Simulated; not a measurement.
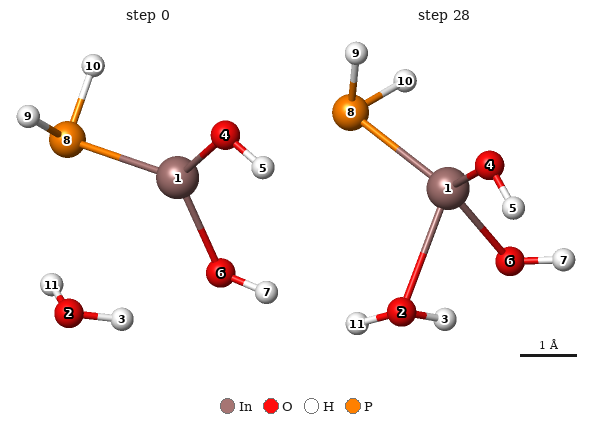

The structure of InPH6O3 before (left) and after (right) a relaxation, at one scale.

The picture is a ball-and-stick view, seen at a tilt.

The run was meant to prepare an end point of a later path (reaction) calculation, from a guessed geometry; whether the relaxed structure still is that end point isn't judged here.

All numbers below come from an electronic-structure code, RKS B3LYP-D4/def2-SVP.

Input
```yaml
crystal:
  periodic: [false, false, false]
  atoms:
    - { symbol: In, position_ang: [0.36702, 0.676532, -0.23878] }
    - { symbol: O, position_ang: [-0.639288, 0.112318, 2.721324] }
    - { symbol: H, position_ang: [-1.168929, -0.222775, 1.970898] }
    - { symbol: O, position_ang: [1.756657, -0.144445, -1.428461] }
    - { symbol: H, position_ang: [1.527779, -1.041379, -1.712841] }
    - { symbol: O, position_ang: [-1.385945, -0.328662, 0.024722] }
    - { symbol: H, position_ang: [-1.553855, -1.119879, -0.507859] }
    - { symbol: P, position_ang: [0.327518, 2.75389, 1.141307] }
    - { symbol: H, position_ang: [1.70492, 2.600631, 1.482754] }
    - { symbol: H, position_ang: [0.643064, 3.637723, 0.062561] }
    - { symbol: H, position_ang: [-0.887942, 1.066744, 2.744874] }
basis:
  gaussian: { orbitals: def2-SVP }
hamiltonian:
  xc: b3lyp
  dispersion: d4
relax:
  f_tol: 0.03
  max_steps: 50
```

Run as
```bash
dft run input.yaml --threads 4 --pin off --max-ram 5120MiB --backend cpu --events-out ev --progress --plain --runs-dir out
```

What changed between the two?

Answer. The atom that moves furthest after the best rigid fit is H9 (1.28 Å). Largest moves by element: H 1.28 Å, O 0.89 Å, P 0.55 Å, In 0.51 Å. Some distances before and after: In1–O2 3.177 → 2.376 Å, In1–H3 2.837 → 2.404 Å, In1–O6 2.038 → 2.080 Å, O2–H3 0.978 → 1.002 Å. New bonds form, among them: In1–O2 (3.18 → 2.38 Å). Bond angles that change, for instance: O4–In1–P8 132.9° → 124.7°, O6–In1–P8 109.0° → 117.1°, H3–O2–H11 102.3° → 107.0°. Among other motions, groups turn about In1–P8 by about 60°, In1–O6 by about 35°. Over 25 accepted moves (28 points after the start) the energy falls by 46.8 kJ/mol. The largest force component goes from 0.88 to 0.0096 eV/Å. The line search rejected the trial steps at points 7, 12, 22 of the run, counted from 0. The forces were under the threshold at step 23 (counted from 0), but the run went on from there. Cost: 49 s on 4 threads of Arm Neoverse V2, with other jobs on the host, peak memory 0.3 GiB.
